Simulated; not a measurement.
```yaml
atoms:
  - { symbol: Si, position_ang: [-1.2893, 0.4594, -0.0758] }
  - { symbol: F, position_ang: [-1.0923, -0.8054, 1.7081] }
  - { symbol: H, position_ang: [-1.1336, 1.1802, -1.3905] }
  - { symbol: H, position_ang: [-1.1572, 1.5342, 0.9257] }
  - { symbol: H, position_ang: [-2.5460, -0.2971, -0.2284] }
  - { symbol: H, position_ang: [-0.1604, -0.9878, 0.8949] }
  - { symbol: N, position_ang: [0.2151, -0.6087, -0.1514] }
  - { symbol: C, position_ang: [1.5069, 0.0758, -0.2016] }
  - { symbol: H, position_ang: [0.1429, -1.3171, -0.8731] }
  - { symbol: H, position_ang: [1.5864, 0.7401, 0.6589] }
  - { symbol: H, position_ang: [1.6045, 0.6720, -1.1109] }
  - { symbol: H, position_ang: [2.3229, -0.6456, -0.1558] }
```

A transition-state structure; geometry: PBE0-D4/def2-TZVP.

The calculation used an electronic-structure code, RKS PBE0-D4/def2-TZVPP.

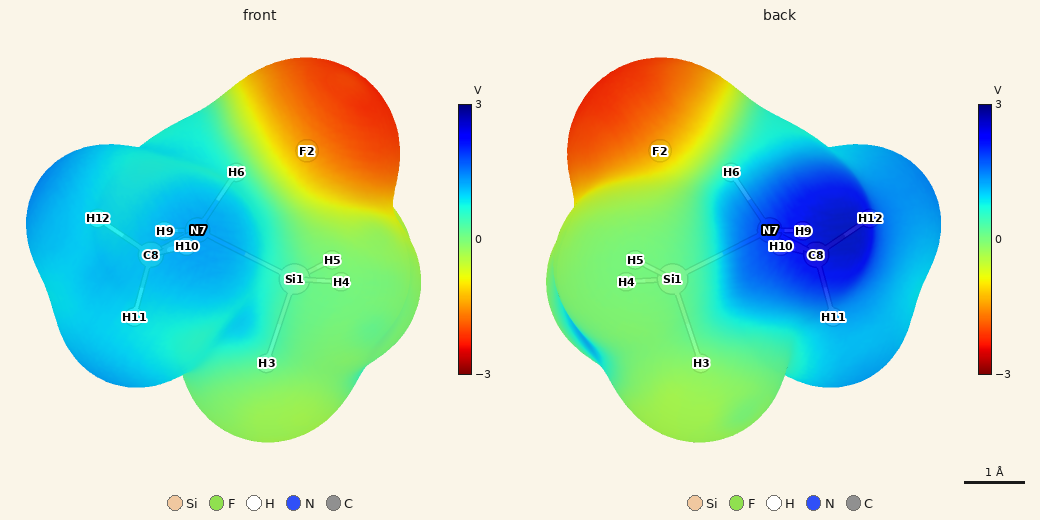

CH8NSi···F. The electrostatic potential painted on the density surface at 0.002 e/bohr³, seen from the front and from behind; the colour scale runs from red (negative) to blue (positive).

> Which sites attract a positive test charge, and which a negative one?

A positive charge is drawn to the negative regions and a negative charge to the positive ones. The most negative region (about −2.2 V) lies over F2, the most positive (about +2.6 V) over H9.

The PBE0-D4/def2-TZVPP run behind this (12 atoms in its input) took 2 s of wall time on 4 threads of Arm Neoverse V2. The command was `dft run in.yaml --threads 4 --pin off --events-out ev --progress --plain --max-ram 9574MiB`. The host was shared, and the program was a development build.
